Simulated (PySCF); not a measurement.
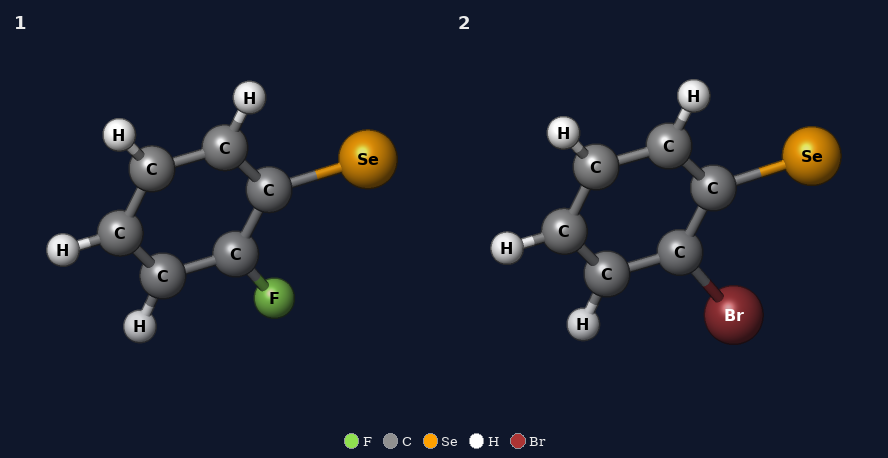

2 molecules with one skeleton, seen from the same side and at one scale. State: charge −1, singlet. Computed geometries: GFN2-xTB optimisations, one conformation each. Properties computed with PySCF 2.14.0.

One atom differs, called X below: F in panel 1, Br in panel 2. Their formulas are C6H4FSe(-) (`Fc1ccccc1[Se-]`), C6H4BrSe(-) (`[Se-]c1ccccc1Br`).

**In which is the mean static polarisability larger (CAM-B3LYP/def2-SVPD)?**

In panel 2 (X = Br).

**In which is the length of X–C larger (GFN2-xTB)?**

In panel 2 (X = Br).

Give the values. With GFN2-xTB: length of X–C (Å), mean angle X–C–C (°). With CAM-B3LYP/def2-SVPD: HOMO energy (Kohn–Sham orbital) (eV), mean static polarisability (bohr³).

```tsv
quantity	1 (F)	2 (Br)	2 − 1
length of X–C (Å)	1.356	1.909	+0.553
mean angle X–C–C (°)	118.8	119.0	+0.2
HOMO energy (Kohn–Sham orbital) (eV)	−1.75	−1.91	−0.16
mean static polarisability (bohr³)	122.9	142.9	+20.0
```

The geometry is semi-empirical. Around Br, Se such bond lengths and angles can be off by a tenth of an ångström or more and by several degrees, and values that hang on the shape move with them.

Timing: 3 timed runs behind this (inputs of 12 atoms) needed 41 to 66 s of wall time each, on one thread of Arm Neoverse V2. The hosts were shared with other jobs, which can slow a run.
